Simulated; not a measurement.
# Σ3 (111) boundary in fcc Ir with Bi (substitutional): structure and resistance

How much does the Σ3 (111) boundary in fcc Ir with Bi (substitutional) reflect electrons?

Method: plane-wave DFT, PBE, PAW files; relaxation of a bicrystal slab with its lowest layers held; PAW set soft_1, in the first sound run; inputs show where later runs differ.

**1. The structure**

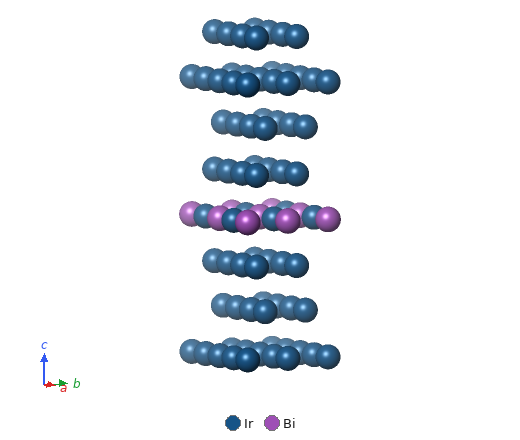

Start, viewed from the side, with the c axis up; iridium blue, bismuth purple. 2×2×1 cells are drawn. Some periodic images of atoms are drawn too.

The cell holds 16 atoms: 15 Ir and 1 Bi. Its edges and angles: a = 5.430 Å, b = 2.715 Å, c = 26.517 Å, α = 90.0°, β = 90.0°, γ = 120.0°. It derives from Ir. built on the (1 1 1) plane; 2 overlapping atoms removed and the grains opened by 0 Å. Vacuum lies along c.

**2. Relaxing the bicrystal**

The boundary is built by mirroring the lower grain in the boundary plane and removing any atoms that overlap; then the Bi is put in at the boundary. A thin bicrystal slab is relaxed first, with the lowest layers held and the upper grain free to shift and open.

input.yaml

```yaml
crystal:
  lattice:
    - [5.4297315514, 0.0, 0.0]
    - [-1.3574328878, 2.3511427296, 0.0]
    - [0.0, 0.0, 26.5167503645]
  atoms:
    - { symbol: Ir, position: [0.5, 1.0, 0.1885600585] }
    - { symbol: Ir, position: [0.0, 1.0, 0.1885600585] }
    - { symbol: Ir, position: [0.6666666667, 0.6666666667, 0.2721554687] }
    - { symbol: Ir, position: [0.1666666667, 0.6666666667, 0.2721554687] }
    - { symbol: Ir, position: [0.8333333333, 0.3333333333, 0.3557508789] }
    - { symbol: Ir, position: [0.3333333333, 0.3333333333, 0.3557508789] }
    - { symbol: Bi, position: [0.0, 0.0, 0.4393462891] }
    - { symbol: Ir, position: [0.5, 0.0, 0.4393462891] }
    - { symbol: Ir, position: [0.8333333333, 0.3333333333, 0.5229416992] }
    - { symbol: Ir, position: [0.3333333333, 0.3333333333, 0.5229416992] }
    - { symbol: Ir, position: [0.6666666667, 0.6666666667, 0.6065371094] }
    - { symbol: Ir, position: [0.1666666667, 0.6666666667, 0.6065371094] }
    - { symbol: Ir, position: [0.5, 1.0, 0.6901325196] }
    - { symbol: Ir, position: [0.0, 1.0, 0.6901325196] }
    - { symbol: Ir, position: [0.3333333334, 0.3333333333, 0.7737279298] }
    - { symbol: Ir, position: [0.8333333334, 0.3333333333, 0.7737279298] }
kpoints:
  mp_grid: { grid: [10, 10, 1] }
hamiltonian:
  xc: pbe
  pseudopotentials: { kind: paw, paw: { folder: soft_1 } }
scf:
  occupations: { method: fermi_dirac, width: 0.1 }
relax:
  f_tol: 0.03
  max_steps: 80
  constraints: [{ sites: [0, 1, 2, 3] }]
```

Command:

```bash
dft run input.yaml --threads 4 --pin off --max-ram 15360MiB --backend cpu --events-out ev --progress --plain --runs-dir out
```

Numbers of over 12 decimals in the logs are rounded to 6 here.

The log of the run:

```text
Engine: dft, aarch64-unknown-linux-gnu
Pseudopotentials: kind: paw
Pseudopotential: Ir, paw, valence charge 17, recommended cutoff 420 eV (normal), soft_1/Ir.paw
Pseudopotential: Bi, paw, valence charge 15, recommended cutoff 420 eV (normal), soft_1/Bi.paw
Functional definition: PBE
  parameter kappa = 0.804
  parameter beta = 0.066725
  exchange = pbe_x(kappa = kappa, mu = beta*pi^2/3)
  correlation = pbe_c(beta = beta)
Crystal: 16 atoms, lattice volume = 338.515 Å³
Basis set: ecut = 420 eV, 6599 PW (Γ), exchange–correlation on 80×40×360 points (8 copies of the dense FFT grid, shifted against one another)
Bands: 162, of which v1, the nominal top of the filled ones, is band 135 counted from 1 (134 counted from 0)
Symmetry: 2 space group operations
Space group: Pm (ITA 6), of the structure as read, at distance tolerance 7.0e-5 Å
k-points: 36 of 100 (time reversal used)
Non-local potential: Ir, projectors of the file, l = 0: 3, l = 1: 2, l = 2: 2, l = 3: 1
Non-local potential: Bi, projectors of the file, l = 0: 2, l = 1: 2, l = 2: 2, l = 3: 1
PAW form: soft (Blöchl's): semilocal exchange-correlation on the pseudo side does not see the compensation charge
PAW one-centre angular grid: Ir, 590 points (default); XC on 64 Gauss nodes
PAW one-centre angular grid: Bi, 590 points (default); XC on 64 Gauss nodes
Initial density: superposition of atomic densities (neutral atoms: chi_scale 0, normalization atom)
Initial wavefunctions: pseudopotential atomic-orbital guess
Functional: x = pbe(κ = 0.804, μ = 0.219515), c = pbe(β = 0.066725)
iter 1 solved again at ethr=2.82e-3 eV; its pass at ethr=3.10e-3 eV (dr2=7.61e0 eV) is discarded
SCF iter   1: F=—  HF=-191445.732659 eV  |F-HF|=—  |Δ(HF+E_count)|=         —  Δρ=4.02e-2  dr2=7.70e0  ethr=2.82e-3  ⟨swp⟩=1.8  Hψ=31222  notcnv=0
preconditioner: auto → LDOS  [metal: Δε(μ)=0.008 eV  Ē_g=8.224 eV  σ=0.100 eV  W_gap=0.02  n_scr=82 (ndim 8)  ℏωp=24.7 eV  f_vac=0.290  D(μ)=15.56/eV (n_scr^D=150)  β→1.0]
SCF iter   2: F=—  HF=-191445.199229 eV  |F-HF|=—  |Δ(HF+E_count)|=   5.33e-1  Δρ=2.77e-2  dr2=4.69e0  ethr=2.82e-3  ⟨swp⟩=3.6  Hψ=13924  notcnv=0  defer=70
SCF iter   3: F=—  HF=-191444.032064 eV  |F-HF|=—  |Δ(HF+E_count)|=    1.17e0  Δρ=6.25e-3  dr2=3.38e-1  ethr=1.74e-3  ⟨swp⟩=3.3  Hψ=12591  notcnv=0  defer=195
SCF iter   4: F=—  HF=-191443.984520 eV  |F-HF|=—  |Δ(HF+E_count)|=   4.75e-2  Δρ=2.51e-3  dr2=3.96e-2  ethr=1.25e-4  ⟨swp⟩=2.4  Hψ=10740  notcnv=0  defer=195
SCF iter   5: F=—  HF=-191443.974803 eV  |F-HF|=—  |Δ(HF+E_count)|=   9.72e-3  Δρ=7.32e-4  dr2=2.72e-3  ethr=1.47e-5  ⟨swp⟩=2.9  Hψ=10278  notcnv=0  defer=195
SCF iter   6: F=—  HF=-191443.974828 eV  |F-HF|=—  |Δ(HF+E_count)|=   2.43e-5  Δρ=3.14e-4  dr2=5.76e-4  ethr=1.01e-6  ⟨swp⟩=2.6  Hψ=10713  notcnv=0  defer=195
SCF iter   7: F=—  HF=-191443.974855 eV  |F-HF|=—  |Δ(HF+E_count)|=   2.78e-5  Δρ=1.37e-4  dr2=1.38e-4  ethr=2.13e-7  ⟨swp⟩=2.6  Hψ=9488  notcnv=0  defer=195
SCF iter   8: F=-191443.974858 eV  HF=-191443.974867 eV  |F-HF|=9.03e-6  |Δ(HF+E_count)|=   1.13e-5  Δρ=4.88e-5  dr2=1.74e-5  ethr=8.33e-9  ⟨swp⟩=3.9  Hψ=25158  notcnv=0
SCF 1 converged in 8 iterations: F = -191443.974858 eV  dr2 = 1.74e-5
  greatest PAW one-centre occupation: 1.000 electrons in one spin orbital (limit 2), on the Ir atom at site 11 (counted from 0), in its partial waves of l = 0
relax step   1: F+E_penalty+E_count = -191443.97485771 eV  Δ(F+E_penalty+E_count) = +0.000e0 eV  max|allowed force component| = 2.048e0 eV/Å  Δτ_max = 0.0000 Å  (8 SCF iters, dr2 threshold 2.25e-5 eV, accepted)
Initial density: handed on by an earlier stage of this run
Initial wavefunctions: those handed on with the density
iter 1 solved again at ethr=6.77e-4 eV; its pass at ethr=3.10e-3 eV (dr2=1.83e0 eV) is discarded
SCF iter   1: F=—  HF=-191444.547210 eV  |F-HF|=—  |Δ(HF+E_count)|=         —  Δρ=1.32e-2  dr2=1.82e0  ethr=6.77e-4  ⟨swp⟩=1.1  Hψ=22775  notcnv=0  defer=146
preconditioner: auto → LDOS  [metal: Δε(μ)=0.004 eV  Ē_g=8.187 eV  σ=0.100 eV  W_gap=0.01  n_scr=82 (ndim 8)  ℏωp=24.7 eV  f_vac=0.292  D(μ)=16.53/eV (n_scr^D=166)  β→1.0]
SCF iter   2: F=—  HF=-191444.555087 eV  |F-HF|=—  |Δ(HF+E_count)|=   7.88e-3  Δρ=5.80e-3  dr2=3.46e-1  ethr=6.75e-4  ⟨swp⟩=2.1  Hψ=8916  notcnv=0  defer=146
SCF iter   3: F=—  HF=-191444.498510 eV  |F-HF|=—  |Δ(HF+E_count)|=   5.66e-2  Δρ=2.83e-3  dr2=8.04e-2  ethr=1.28e-4  ⟨swp⟩=3.0  Hψ=12717  notcnv=0  defer=146
SCF iter   4: F=—  HF=-191444.478624 eV  |F-HF|=—  |Δ(HF+E_count)|=   1.99e-2  Δρ=7.12e-4  dr2=4.28e-3  ethr=2.98e-5  ⟨swp⟩=2.2  Hψ=9109  notcnv=0  defer=181
SCF iter   5: F=—  HF=-191444.477743 eV  |F-HF|=—  |Δ(HF+E_count)|=   8.81e-4  Δρ=1.75e-4  dr2=2.03e-4  ethr=1.58e-6  ⟨swp⟩=2.9  Hψ=11317  notcnv=0  defer=180
SCF iter   6: F=-191444.477682 eV  HF=-191444.477718 eV  |F-HF|=3.61e-5  |Δ(HF+E_count)|=   2.46e-5  Δρ=6.62e-5  dr2=4.33e-5  ethr=3.70e-8  ⟨swp⟩=3.4  Hψ=23616  notcnv=0
SCF 2 converged in 6 iterations: F = -191444.477682 eV  dr2 = 4.33e-5
  greatest PAW one-centre occupation: 1.000 electrons in one spin orbital (limit 2), on the Ir atom at site 10 (counted from 0), in its partial waves of l = 0
relax step   2: F+E_penalty+E_count = -191444.47768201 eV  Δ(F+E_penalty+E_count) = -5.028e-1 eV  max|allowed force component| = 9.030e-1 eV/Å  Δτ_max = 0.1944 Å  (6 SCF iters, dr2 threshold 1.00e-4 eV, accepted)
iter 1 solved again at ethr=9.30e-4 eV; its pass at ethr=3.10e-3 eV (dr2=2.51e0 eV) is discarded
SCF iter   1: F=—  HF=-191444.893674 eV  |F-HF|=—  |Δ(HF+E_count)|=         —  Δρ=1.45e-2  dr2=2.53e0  ethr=9.30e-4  ⟨swp⟩=1.2  Hψ=23034  notcnv=0  defer=163
preconditioner: auto → LDOS  [metal: Δε(μ)=0.009 eV  Ē_g=8.083 eV  σ=0.100 eV  W_gap=0.02  n_scr=82 (ndim 8)  ℏωp=24.7 eV  f_vac=0.285  D(μ)=16.79/eV (n_scr^D=170)  β→1.0]
SCF iter   2: F=—  HF=-191444.851722 eV  |F-HF|=—  |Δ(HF+E_count)|=   4.20e-2  Δρ=3.29e-3  dr2=8.88e-2  ethr=9.30e-4  ⟨swp⟩=2.0  Hψ=6560  notcnv=0  defer=163
SCF iter   3: F=—  HF=-191444.851491 eV  |F-HF|=—  |Δ(HF+E_count)|=   2.32e-4  Δρ=2.60e-3  dr2=9.17e-2  ethr=3.29e-5  ⟨swp⟩=2.5  Hψ=11580  notcnv=0  defer=163
SCF iter   4: F=—  HF=-191444.836298 eV  |F-HF|=—  |Δ(HF+E_count)|=   1.52e-2  Δρ=7.81e-4  dr2=7.00e-3  ethr=3.29e-5  ⟨swp⟩=2.6  Hψ=9519  notcnv=0  defer=165
SCF iter   5: F=—  HF=-191444.834536 eV  |F-HF|=—  |Δ(HF+E_count)|=   1.76e-3  Δρ=1.68e-4  dr2=2.67e-4  ethr=2.59e-6  ⟨swp⟩=2.9  Hψ=10414  notcnv=0  defer=178
SCF iter   6: F=-191444.834486 eV  HF=-191444.834517 eV  |F-HF|=3.11e-5  |Δ(HF+E_count)|=   1.91e-5  Δρ=5.84e-5  dr2=3.66e-5  ethr=1.89e-8  ⟨swp⟩=4.1  Hψ=26834  notcnv=0
[...]
relax step   7: F+E_penalty+E_count = -191445.20152705 eV  Δ(F+E_penalty+E_count) = -3.856e-2 eV  max|allowed force component| = 3.436e-1 eV/Å  Δτ_max = 0.1069 Å  (5 SCF iters, dr2 threshold 7.34e-5 eV, accepted)
relax step   8: F+E_penalty+E_count = -191445.24996920 eV  Δ(F+E_penalty+E_count) = -4.844e-2 eV  max|allowed force component| = 3.158e-1 eV/Å  Δτ_max = 0.1484 Å  (6 SCF iters, dr2 threshold 1.00e-4 eV, accepted)
relax step   9: F+E_penalty+E_count = -191445.29132718 eV  Δ(F+E_penalty+E_count) = -4.136e-2 eV  max|allowed force component| = 1.244e-1 eV/Å  Δτ_max = 0.1950 Å  (6 SCF iters, dr2 threshold 8.43e-5 eV, accepted)
relax step  10: F+E_penalty+E_count = -191445.30807498 eV  Δ(F+E_penalty+E_count) = -1.675e-2 eV  max|allowed force component| = 8.288e-2 eV/Å  Δτ_max = 0.1758 Å  (7 SCF iters, dr2 threshold 2.40e-6 eV, accepted)
relax step  11: F+E_penalty+E_count = -191445.31667630 eV  Δ(F+E_penalty+E_count) = -8.601e-3 eV  max|allowed force component| = 6.345e-2 eV/Å  Δτ_max = 0.1418 Å  (7 SCF iters, dr2 threshold 1.07e-6 eV, accepted)
relax step  12: F+E_penalty+E_count = -191445.31877569 eV  Δ(F+E_penalty+E_count) = -2.099e-3 eV  max|allowed force component| = 3.428e-2 eV/Å  Δτ_max = 0.0929 Å  (7 SCF iters, dr2 threshold 1.79e-6 eV, accepted)
relax step  13: F+E_penalty+E_count = -191445.31993991 eV  Δ(F+E_penalty+E_count) = -1.164e-3 eV  max|allowed force component| = 3.072e-2 eV/Å  Δτ_max = 0.0558 Å  (8 SCF iters, accepted)
relax step  14: F+E_penalty+E_count = -191445.32456336 eV  Δ(F+E_penalty+E_count) = -4.623e-3 eV  max|allowed force component| = 9.448e-2 eV/Å  Δτ_max = 0.1763 Å  (8 SCF iters, accepted)
relax step  15: F+E_penalty+E_count = -191445.33724902 eV  Δ(F+E_penalty+E_count) = -1.269e-2 eV  max|allowed force component| = 1.562e-1 eV/Å  Δτ_max = 0.1947 Å  (7 SCF iters, dr2 threshold 7.17e-6 eV, accepted)
relax step  16: F+E_penalty+E_count = -191445.35781188 eV  Δ(F+E_penalty+E_count) = -2.056e-2 eV  max|allowed force component| = 1.640e-1 eV/Å  Δτ_max = 0.1947 Å  (6 SCF iters, dr2 threshold 2.44e-5 eV, accepted)
relax step  17: F+E_penalty+E_count = -191445.38459782 eV  Δ(F+E_penalty+E_count) = -2.679e-2 eV  max|allowed force component| = 1.544e-1 eV/Å  Δτ_max = 0.1980 Å  (7 SCF iters, dr2 threshold 2.69e-5 eV, accepted)
relax step  18: F+E_penalty+E_count = -191445.37221849 eV  Δ(F+E_penalty+E_count) = +1.238e-2 eV  max|allowed force component| = 4.294e-1 eV/Å  Δτ_max = 0.1912 Å  (6 SCF iters, dr2 threshold 2.11e-5 eV, rejected (line search))
relax step  19: F+E_penalty+E_count = -191445.39115220 eV  Δ(F+E_penalty+E_count) = -6.554e-3 eV  max|allowed force component| = 4.479e-2 eV/Å  Δτ_max = 0.0910 Å  (8 SCF iters, accepted)
relax step  20: F+E_penalty+E_count = -191445.39287293 eV  Δ(F+E_penalty+E_count) = -1.721e-3 eV  max|allowed force component| = 2.637e-2 eV/Å  Δτ_max = 0.0972 Å  (8 SCF iters, accepted)
relax step  21: F+E_penalty+E_count = -191445.39187476 eV  Δ(F+E_penalty+E_count) = +9.982e-4 eV  max|allowed force component| = 7.298e-2 eV/Å  Δτ_max = 0.0612 Å  (8 SCF iters, rejected (line search))
SCF iter   1: F=—  HF=-191445.394843 eV  |F-HF|=—  |Δ(HF+E_count)|=         —  Δρ=2.48e-3  dr2=2.74e-2  ethr=2.02e-4  ⟨swp⟩=3.6  Hψ=11697  notcnv=0  defer=166
preconditioner: auto → LDOS  [metal: Δε(μ)=0.005 eV  Ē_g=7.669 eV  σ=0.100 eV  W_gap=0.01  n_scr=82 (ndim 8)  ℏωp=24.7 eV  f_vac=0.232  D(μ)=17.90/eV (n_scr^D=184)  β→1.0]
SCF iter   2: F=—  HF=-191445.393839 eV  |F-HF|=—  |Δ(HF+E_count)|=   1.00e-3  Δρ=6.21e-4  dr2=2.04e-3  ethr=1.02e-5  ⟨swp⟩=2.0  Hψ=9148  notcnv=0  defer=166
SCF iter   3: F=—  HF=-191445.393447 eV  |F-HF|=—  |Δ(HF+E_count)|=   3.92e-4  Δρ=2.78e-4  dr2=6.53e-4  ethr=7.56e-7  ⟨swp⟩=2.7  Hψ=11460  notcnv=0  defer=166
SCF iter   4: F=—  HF=-191445.393293 eV  |F-HF|=—  |Δ(HF+E_count)|=   1.54e-4  Δρ=6.12e-5  dr2=2.31e-5  ethr=2.42e-7  ⟨swp⟩=2.5  Hψ=9544  notcnv=0  defer=166
SCF iter   5: F=—  HF=-191445.393223 eV  |F-HF|=—  |Δ(HF+E_count)|=   7.00e-5  Δρ=1.76e-5  dr2=1.64e-6  ethr=8.57e-9  ⟨swp⟩=3.1  Hψ=11677  notcnv=0  defer=166
SCF iter   6: F=—  HF=-191445.393224 eV  |F-HF|=—  |Δ(HF+E_count)|=   5.77e-7  Δρ=7.62e-6  dr2=4.83e-7  ethr=6.07e-10  ⟨swp⟩=2.4  Hψ=9113  notcnv=0  defer=166
SCF iter   7: F=—  HF=-191445.393224 eV  |F-HF|=—  |Δ(HF+E_count)|=   1.34e-7  Δρ=2.56e-6  dr2=1.01e-7  ethr=1.79e-10  ⟨swp⟩=2.7  Hψ=8943  notcnv=0  defer=166
SCF iter   8: F=-191445.393224 eV  HF=-191445.393224 eV  |F-HF|=4.69e-9  |Δ(HF+E_count)|=   2.68e-9  Δρ=8.50e-7  dr2=6.61e-9  ethr=3.70e-11  ⟨swp⟩=4.9  Hψ=19501  notcnv=0
SCF 22 converged in 8 iterations: F = -191445.393224 eV  dr2 = 6.61e-9
relax step  22: F+E_penalty+E_count = -191445.39322371 eV  Δ(F+E_penalty+E_count) = -3.508e-4 eV  max|allowed force component| = 2.926e-3 eV/Å  Δτ_max = 0.0299 Å  (8 SCF iters, accepted)
SCF converged after 8 iterations
Free energy (F): -191445.393224 eV
Harris-Foulkes:  -191445.393224 eV  (|F-HF|=4.69e-9)
Internal energy: -191444.803647 eV  (E = F + TS)
E sigma→0 (E₀):  -191445.098435 eV
Entropy (-TS):   -0.589577 eV (-36.849 meV/atom)
Fermi energy:    15.595372 eV
--- Per-component energies (eV) ---
  E_band       = -3778.353369
  E_kinetic    = 8345.771345
  E_local      = -157735.812322  (includes V_loc(G=0)·N_el)
  E_nonlocal   = 3260.255370
  E_hartree    = 75413.639568
  E_xc         = -3598.350699
  E_vxc        = -3971.878175  (∫ρ·V_xc dr)
  E_paw        = -149641.639632  (= ΣΔE_a)
  E_vpaw       = -4503.976680  (= ΣTr[D̂ρ^β])
  E_aug_tail   = 0.005462  (compensation charges beyond the density's cutoff)
  E_ewald      = 32511.327262
  E_smearing   = -0.589577  (= −TS)
  E_closure    = 0.000000  (closes the sum)
  Σ components = -191445.393224   (vs F -191445.393224, Δ=0.00e0)
--- Forces (eV/Å), atoms counted from 1 ---
  atom   1  Ir     0.07162137     0.04135062     0.13945342
  atom   2  Ir    -0.06300261    -0.03637457     0.23623002
  atom   3  Ir     0.00051908     0.00029969    -0.33349243
  atom   4  Ir    -0.00878766    -0.00507356    -0.04297764
  atom   5  Ir    -0.00151485    -0.00087460    -0.00008813
  atom   6  Ir     0.00070101     0.00040473    -0.00110995
  atom   7  Bi    -0.00042840    -0.00024734     0.00157043
  atom   8  Ir     0.00020532     0.00011854     0.00273830
  atom   9  Ir     0.00095385     0.00055071     0.00180376
  atom  10  Ir    -0.00026431    -0.00015260     0.00073634
  atom  11  Ir    -0.00217481    -0.00125562    -0.00292616
  atom  12  Ir     0.00052652     0.00030398    -0.00077844
  atom  13  Ir     0.00043525     0.00025129    -0.00067445
  atom  14  Ir     0.00065037     0.00037549    -0.00082894
  atom  15  Ir     0.00146405     0.00084527    -0.00006179
  atom  16  Ir    -0.00090880    -0.00052470     0.00038712
  max |Σ_I F_I| component: 1.85e-5 eV/Å
--- Relaxed structure (22 steps of the walk, 20 accepted, 0 SCFs on fresh bases) ---
  F+E_penalty+E_count = -191445.39322371 eV   max|allowed force component| = 2.926e-3 eV/Å
  atoms:
    - { symbol: Ir, position: [0.500000, 1.000000, 0.188560] }
    - { symbol: Ir, position: [0.0, 1.000000, 0.188560] }
    - { symbol: Ir, position: [0.666667, 0.666667, 0.2721554687] }
    - { symbol: Ir, position: [0.166667, 0.666667, 0.2721554687] }
    - { symbol: Ir, position: [0.833407, 0.333407, 0.354855] }
    - { symbol: Ir, position: [0.332280, 0.332280, 0.356830] }
    - { symbol: Bi, position: [0.017588, 0.017588, 0.485209] }
    - { symbol: Ir, position: [0.524008, 0.024008, 0.437160] }
    - { symbol: Ir, position: [1.134921, 0.634921, 0.584053] }
    - { symbol: Ir, position: [0.632748, 0.632748, 0.583920] }
    - { symbol: Ir, position: [0.964176, 0.964176, 0.667923] }
    - { symbol: Ir, position: [0.465680, 0.965680, 0.667818] }
    - { symbol: Ir, position: [0.799452, 1.299452, 0.752055] }
    - { symbol: Ir, position: [0.299153, 1.299153, 0.751396] }
    - { symbol: Ir, position: [0.631536, 0.631536, 0.834875] }
    - { symbol: Ir, position: [1.132861, 0.632861, 0.834548] }
```

Wall time 21 min (4 threads of Arm Neoverse V1, shared host); peak memory 2.2 GiB.

The steps of the relaxation:

```
step  energy less that of the first step (eV)  largest force component (eV/Å)
   1                                   0.0000                          2.0476
   2                                  -0.5028                          0.9030
   3                                  -0.8596                          0.2485
   4                                  -1.0653                          0.1140
   5                                  -1.1424                          0.1289
   6                                  -1.1881                          0.2708
   7                                  -1.2267                          0.3436
   8                                  -1.2751                          0.3158
   9                                  -1.3165                          0.1244
  10                                  -1.3332                          0.0829
  11                                  -1.3418                          0.0635
  12                                  -1.3439                          0.0343
  13                                  -1.3451                          0.0307
  14                                  -1.3497                          0.0945
  15                                  -1.3624                          0.1562
  16                                  -1.3830                          0.1640
  17                                  -1.4097                          0.1544
  18                                  -1.3974                          0.4294
  19                                  -1.4163                          0.0448
  20                                  -1.4180                          0.0264
  21                                  -1.4170                          0.0730
  22                                  -1.4184                          0.0029
```

Relaxation steps 18, 21 were tried and not accepted.

Forces are held to the 2 operations that the run works with; a distortion that breaks them can't arise in this run.

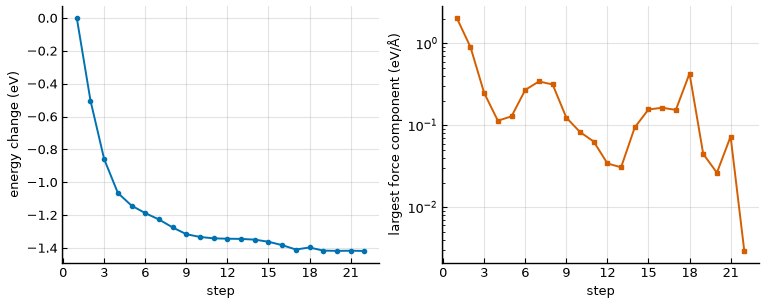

Energy and largest force along the relaxation.

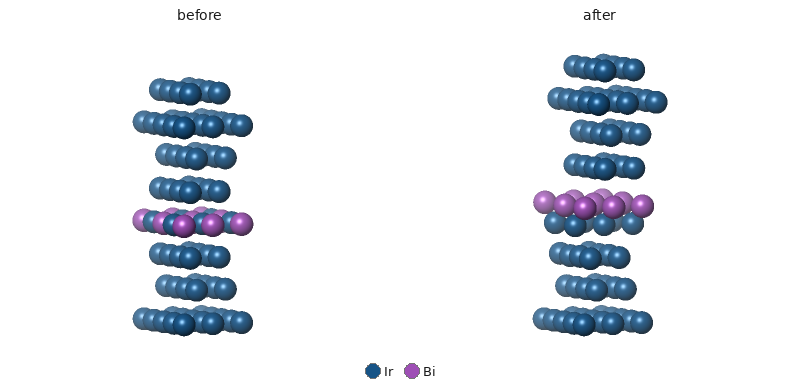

Before and after, at one scale.

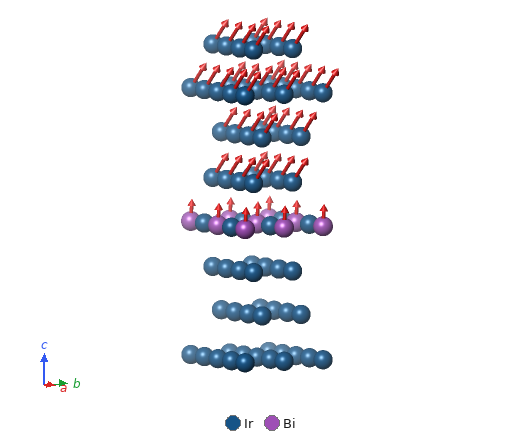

Displacements in the relaxation, scaled; the longest in the cell stands for 2.16 Å. 2×2×1 cells are drawn. Some periodic images of atoms are drawn too.

The atoms that moved most (Å):

```
atom     dx     dy     dz  length
Ir13  1.219  0.704  1.642   2.163
 Ir9  1.228  0.709  1.620   2.153
Ir14  1.218  0.703  1.624   2.149
Ir12  1.218  0.703  1.625   2.149
Ir11  1.212  0.699  1.628   2.146
Ir10  1.219  0.704  1.617   2.144
Ir15  1.214  0.701  1.621   2.144
Ir16  1.220  0.704  1.613   2.141
```

Numbers from this step:

* free energy: -191445.3932 eV
* energy at zero smearing: -191445.0984 eV
* Fermi energy: 15.60 eV

The largest force component on a free atom ends at 0.0029 eV/Å, under the tolerance of 0.03, after 22 steps.

(Continued in part 2 of 2.)

[Logs are printed without paths, hosts, clocks, repeated set-up lines and the standing remarks that a program may print on its own settings, such as how far it seeks lower states.]

[Hosts, paths, dates, database ids (printed as entryN), source tags and the programs' standing remarks are cut or masked in the printed files.]
